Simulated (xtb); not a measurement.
**GFN2-xTB run of C2H3BF2 (SMILES BC=C(F)F)**

We compute a geometry optimisation of C2H3BF2. 

The calculation is run with xtb 6.7.1 later snapshot.

7 further runs of the same task are left out: 7 set aside as unsound or not needed.

## (1) The molecule

C2H3BF2 has 8 atoms, charge 0, and is taken as a singlet. SMILES: `BC=C(F)F`. The coordinates come from a GFN2-xTB relaxation. The run starts from this shape.

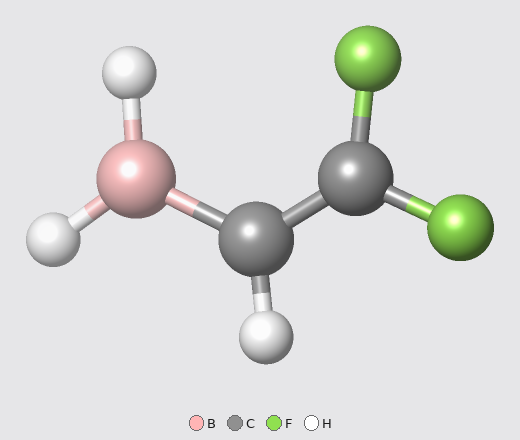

Viewed from a chosen angle; boron pink, carbon grey, fluorine green, hydrogen white.

## (2) A structure relaxation at GFN2-xTB

input.xyz reads:

```xyz
8

B     -1.05774     0.09133     0.84284
C     -0.21020     0.21366    -0.43508
C      1.05035    -0.19210    -0.52383
F      1.76492    -0.75021     0.43612
F      1.80907    -0.10052    -1.60986
H     -2.15818     0.47783     0.83291
H     -0.59535    -0.38457     1.80231
H     -0.60288     0.64458    -1.34542
```

On the command line:

```console
$ xtb input.xyz --opt vtight | tee xtb.out
```

The program printed:

```text
* xtb version 6.7.1
   ID    Z sym.   atoms
    1    5 B      1
    2    6 C      2, 3
    3    9 F      4, 5
    4    1 H      6-8

           -------------------------------------------------
          |                Calculation Setup                |
           -------------------------------------------------

          program call               : xtb input.xyz --opt vtight
          coordinate file            : input.xyz
          omp threads                :                     1

           -------------------------------------------------
          |                 G F N 2 - x T B                 |
           -------------------------------------------------

      * Hamiltonian:
        H0-scaling (s, p, d)           1.850000    2.230000    2.230000
        zeta-weighting                 0.500000
      * Dispersion:
        s8                             2.700000
        a1                             0.520000
        a2                             5.000000
        s9                             5.000000
      * Repulsion:
        kExp                           1.500000    1.000000
        rExp                           1.000000
      * Coulomb:
        alpha                          2.000000
        third order                    shell-resolved
        anisotropic                    true
        a3                             3.000000
        a5                             4.000000
        cn-shift                       1.200000
        cn-exp                         4.000000
        max-rad                        5.000000

          ...................................................
          :                      SETUP                      :
          :.................................................:
          :  # basis functions                  23          :
          :  # atomic orbitals                  23          :
          :  # shells                           13          :
          :  # electrons                        28          :
          :  max. iterations                   250          :
          :  Hamiltonian                  GFN2-xTB          :
          :  restarted?                      false          :
          :  GBSA solvation                  false          :
          :  PC potential                    false          :
          :  electronic temp.          300.0000000     K    :
          :  accuracy                    1.0000000          :
          :  -> integral cutoff          0.2500000E+02      :
          :  -> integral neglect         0.1000000E-07      :
          :  -> SCF convergence          0.1000000E-05 Eh   :
          :  -> wf. convergence          0.1000000E-03 e    :
          :  Broyden damping             0.4000000          :
          :  net charge                          0          :
          :  unpaired electrons                  0          :
          ...................................................

 iter      E             dE          RMSdq      gap      omega  full diag
   1    -16.4609141 -0.164609E+02  0.962E+00    4.38       0.0  T
   2    -16.5644846 -0.103570E+00  0.671E+00    3.17       1.0  T
   3    -16.5736045 -0.911986E-02  0.362E+00    3.87       1.0  T
[... 7 lines of this table left out ...]
  11    -16.6049090 -0.367139E-08  0.466E-04    3.66      75.9  T

   *** convergence criteria satisfied after 11 iterations ***

         #    Occupation            Energy/Eh            Energy/eV
      -------------------------------------------------------------
         1        2.0000           -0.8692864             -23.6545
       ...           ...                  ...                  ...
         8        2.0000           -0.5389458             -14.6655
         9        2.0000           -0.5299426             -14.4205
        10        2.0000           -0.5179288             -14.0936
[... 8 lines of this table left out ...]
        19                          0.1842016               5.0124
       ...                                ...                  ...
        23                          0.6176576              16.8073
      -------------------------------------------------------------
                  HL-Gap            0.1344174 Eh            3.6577 eV
             Fermi-level           -0.3724463 Eh          -10.1348 eV

 SCC (total)                   0 d,  0 h,  0 min,  0.003 sec
 SCC setup                      ...        0 min,  0.000 sec (  1.779%)
 Dispersion                     ...        0 min,  0.000 sec (  0.947%)
 classical contributions        ...        0 min,  0.000 sec (  0.199%)
 integral evaluation            ...        0 min,  0.000 sec ( 12.557%)
 iterations                     ...        0 min,  0.002 sec ( 57.449%)
 molecular gradient             ...        0 min,  0.001 sec ( 23.316%)
 printout                       ...        0 min,  0.000 sec (  3.395%)

[... 3 lines left out ...]
         :: total energy             -16.472390762257 Eh    ::
[... 32 lines left out ...]
          :   energy convergence         0.1000000E-06 Eh   :
          :   grad. convergence          0.2000000E-03 Eh/α :
[... 26 lines left out ...]
 * total energy  :   -16.4723908 Eh     change       -0.1551925E-08 Eh
[... 16 lines left out ...]
 * total energy  :   -16.4723906 Eh     change        0.1872454E-06 Eh
[... 16 lines left out ...]
 * total energy  :   -16.4723910 Eh     change       -0.3944361E-06 Eh
[... 16 lines left out ...]
 * total energy  :   -16.4723910 Eh     change       -0.1041152E-07 Eh
[... 4 lines left out ...]
   *** GEOMETRY OPTIMIZATION CONVERGED AFTER 4 ITERATIONS ***
[... 2 lines left out ...]
 total energy gain   :        -0.0000002 Eh       -0.0001 kcal/mol
[... 15 lines left out ...]
 final structure:
[... 31 lines left out ...]
          |                Final Singlepoint                |
[... 18 lines left out ...]
          :  -> SCF convergence          0.1000000E-05 Eh   :
          :  -> wf. convergence          0.1000000E-03 e    :
[... 10 lines left out ...]
   *** convergence criteria satisfied after 3 iterations ***
[... 1 line left out ...]
         #    Occupation            Energy/Eh            Energy/eV
      -------------------------------------------------------------
         1        2.0000           -0.8693080             -23.6551
       ...           ...                  ...                  ...
         8        2.0000           -0.5389520             -14.6656
         9        2.0000           -0.5299345             -14.4203
        10        2.0000           -0.5179308             -14.0936
[... 8 lines of this table left out ...]
        19                          0.1843382               5.0161
       ...                                ...                  ...
        23                          0.6180492              16.8180
      -------------------------------------------------------------
                  HL-Gap            0.1344354 Eh            3.6582 eV
             Fermi-level           -0.3724452 Eh          -10.1348 eV

 SCC (total)                   0 d,  0 h,  0 min,  0.002 sec
 SCC setup                      ...        0 min,  0.000 sec (  2.376%)
 Dispersion                     ...        0 min,  0.000 sec (  0.946%)
 classical contributions        ...        0 min,  0.000 sec (  0.306%)
 integral evaluation            ...        0 min,  0.000 sec ( 22.713%)
 iterations                     ...        0 min,  0.000 sec ( 24.426%)
 molecular gradient             ...        0 min,  0.001 sec ( 44.395%)
 printout                       ...        0 min,  0.000 sec (  4.225%)

         :::::::::::::::::::::::::::::::::::::::::::::::::::::
         ::                     SUMMARY                     ::
         :::::::::::::::::::::::::::::::::::::::::::::::::::::
         :: total energy             -16.472390981413 Eh    ::
         :: gradient norm              0.000082614273 Eh/a0 ::
         :: HOMO-LUMO gap              3.658174178676 eV    ::
         ::.................................................::
         :: SCC energy               -16.604929778855 Eh    ::
         :: -> isotropic ES            0.038307320075 Eh    ::
         :: -> anisotropic ES          0.004855455411 Eh    ::
         :: -> anisotropic XC         -0.007498957706 Eh    ::
         :: -> dispersion             -0.003261152243 Eh    ::
         :: repulsion energy           0.132538797441 Eh    ::
         :: add. restraining           0.000000000000 Eh    ::
         :: total charge              -0.000000000000 e     ::
         :::::::::::::::::::::::::::::::::::::::::::::::::::::

           -------------------------------------------------
          |                Property Printout                |
           -------------------------------------------------

    * Orbital Energies and Occupations

         #    Occupation            Energy/Eh            Energy/eV
      -------------------------------------------------------------
         1        2.0000           -0.8693080             -23.6551
         2        2.0000           -0.8595616             -23.3899
         3        2.0000           -0.6767349             -18.4149
[... 19 lines of this table left out ...]
        23                          0.6180492              16.8180
      -------------------------------------------------------------
                  HL-Gap            0.1344354 Eh            3.6582 eV
             Fermi-level           -0.3724452 Eh          -10.1348 eV

     #   Z          covCN         q      C6AA      α(0)
     1   5          2.787     0.232    17.835     7.060
     2   6          2.812    -0.155    31.984     9.266
     3   6          2.553     0.335    21.368     7.556
[... 4 lines of this table left out ...]
     8   1          0.926     0.078     2.002     2.213

 Mol. C6AA /au·bohr⁶  :        708.463853
 Mol. C8AA /au·bohr⁸  :      16439.316454
 Mol. α(0) /au        :         40.644306

Wiberg/Mayer (AO) data.
largest (>0.10) Wiberg bond orders for each atom

 ---------------------------------------------------------------------------
     #   Z sym  total        # sym  WBO       # sym  WBO       # sym  WBO
 ---------------------------------------------------------------------------
     1   5      3.188 --     2      1.074     6      0.985     7      0.985
     2   6      3.940 --     3      1.730     1      1.074     8      0.958
     3   6      3.820 --     2      1.730     4      1.002     5      0.988
[... 4 lines of this table left out ...]
     8   1      0.994 --     2      0.958
 ---------------------------------------------------------------------------

Topologies differ in total number of bonds
Writing topology from bond orders to xtbtopo.mol

molecular dipole:
                 x           y           z       tot (Debye)
 q only:       -0.638       0.212       0.025
   full:       -0.526       0.232      -0.153       1.513
molecular quadrupole (traceless):
                xx          xy          yy          xz          yz          zz
 q only:       -2.059       1.080       1.889       1.353       0.240       0.170
  q+dip:       -1.589       0.624       1.954       2.107       0.108      -0.365
   full:       -2.838       1.836       3.601       2.212       0.968      -0.763

           -------------------------------------------------
          |                Geometry Summary                 |
           -------------------------------------------------

      molecular mass/u    :       75.8531284
   center of mass at/Å    :        0.8329745      -0.1870693      -0.3087182
  moments of inertia/u·Å² :        0.4832323E+02   0.1265259E+03   0.1748491E+03
rotational constants/cm⁻¹ :        0.3488515E+00   0.1332346E+00   0.9641245E-01

 * 7 selected distances

     #   Z          #   Z                                           value/Å
     1   5          2   6                                         1.5383520 (max)
     2   6          3   6                                         1.3271348
     3   6          4   9                                         1.3202312
     3   6          5   9                                         1.3280202
     1   5          6   1                                         1.1663440
     1   5          7   1                                         1.1665642
     2   6          8   1                                         1.0811835 (min)

 * 5 distinct bonds (by element types)

   Z      Z             #   av. dist./Å        max./Å        min./Å
   1 H    5 B           2     1.1664541     1.1665642     1.1663440
   1 H    6 C           1     1.0811835     1.0811835     1.0811835
   5 B    6 C           1     1.5383520     1.5383520     1.5383520
   6 C    6 C           1     1.3271348     1.3271348     1.3271348
   6 C    9 F           2     1.3241257     1.3280202     1.3202312

optimized geometry written to: xtbopt.xyz

           -------------------------------------------------
          | TOTAL ENERGY              -16.472390981413 Eh   |
          | GRADIENT NORM               0.000082614273 Eh/α |
          | HOMO-LUMO GAP               3.658174178676 eV   |
           -------------------------------------------------

------------------------------------------------------------------------
------------------------------------------------------------------------
 total:
 * wall-time:     0 d,  0 h,  0 min,  0.021 sec
 *  cpu-time:     0 d,  0 h,  0 min,  0.021 sec
 * ratio c/w:     1.000 speedup
 SCF:
 * wall-time:     0 d,  0 h,  0 min,  0.003 sec
 *  cpu-time:     0 d,  0 h,  0 min,  0.003 sec
 * ratio c/w:     1.000 speedup
 ANC optimizer:
 * wall-time:     0 d,  0 h,  0 min,  0.010 sec
 *  cpu-time:     0 d,  0 h,  0 min,  0.010 sec
 * ratio c/w:     1.000 speedup
```

Standard error:

```text
normal termination of xtb
```

It also wrote xtbopt.xyz:

```text
8
 energy: -16.472390981413 gnorm: 0.000082614273 xtb: 6.7.1
B           -1.05793556549885        0.09112296752154        0.84286488051099
C           -0.20974260296336        0.21387117652122       -0.43464368807585
C            1.05063314031653       -0.19208417781594       -0.52374909714712
F            1.76529809754563       -0.75101315928549        0.43534550682159
F            1.80896332890705       -0.10070444597452       -1.61012952499117
H           -2.15861591248213        0.47679155916762        0.83188255781685
H           -0.59552775733853       -0.38321631245995        1.80310079091094
H           -0.60308272848634        0.64523239232553       -1.34468142584622
```

Wall time 0.034 s (1 thread of Arm Neoverse V1, shared host).

Steps, from the record of the run:

```
step  energy from the first frame kept (eV)
   0                                 0.0000
   1                                 0.0000
   2                                 0.0000
   3                                 0.0000
```

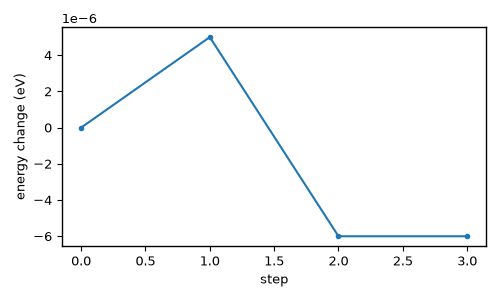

Energy along the run.

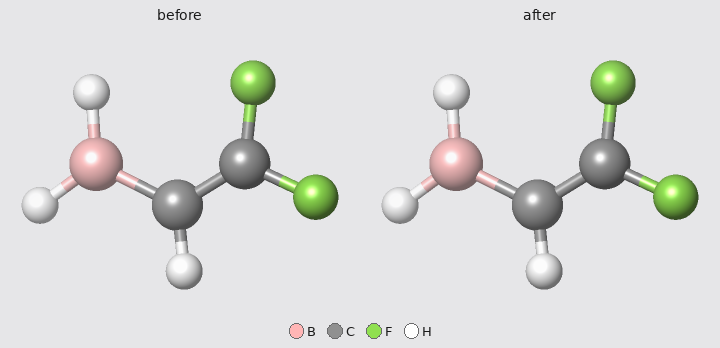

Before and after, at one scale.

After the run. Bond lengths: B1–C2 1.538 Å, C2–C3 1.327 Å, C3–F4 1.320 Å, C3–F5 1.328 Å, B1–H6 1.166 Å, B1–H7 1.167 Å, C2–H8 1.081 Å. Angles: B1–C2–C3 123.7°, C2–C3–F4 126.5°, C2–C3–F5 125.2°, F4–C3–F5 108.3°, B1–C2–H8 122.0°, C3–C2–H8 114.3°, C2–B1–H6 119.1°, C2–B1–H7 119.8°, H6–B1–H7 121.1°.

## (3) Outcome

At GFN2-xTB:

| quantity | value |
| --- | --- |
| total energy at the end | -16.47239 Eh |
| dipole moment | 1.51 D |
| HOMO energy | -11.96 eV |
| LUMO energy | -8.31 eV |
| HOMO–LUMO gap | 3.66 eV |
| dispersion energy | -8.56 kJ/mol |
| mean polarisability (D4 model) | 40.6 bohr³ |

In words: At the final geometry: Bond lengths: B1–C2 1.538 Å, C2–C3 1.327 Å, C3–F4 1.320 Å, C3–F5 1.328 Å, B1–H6 1.166 Å, B1–H7 1.167 Å, C2–H8 1.081 Å. Angles: B1–C2–C3 123.7°, C2–C3–F4 126.5°, C2–C3–F5 125.2°, F4–C3–F5 108.3°, B1–C2–H8 122.0°, C3–C2–H8 114.3°, C2–B1–H6 119.1°, C2–B1–H7 119.8°, H6–B1–H7 121.1°. The optimisation took 4 steps and changed the energy by -0.000 eV. Mulliken charges run from -0.18 on F5 to +0.33 on C3.
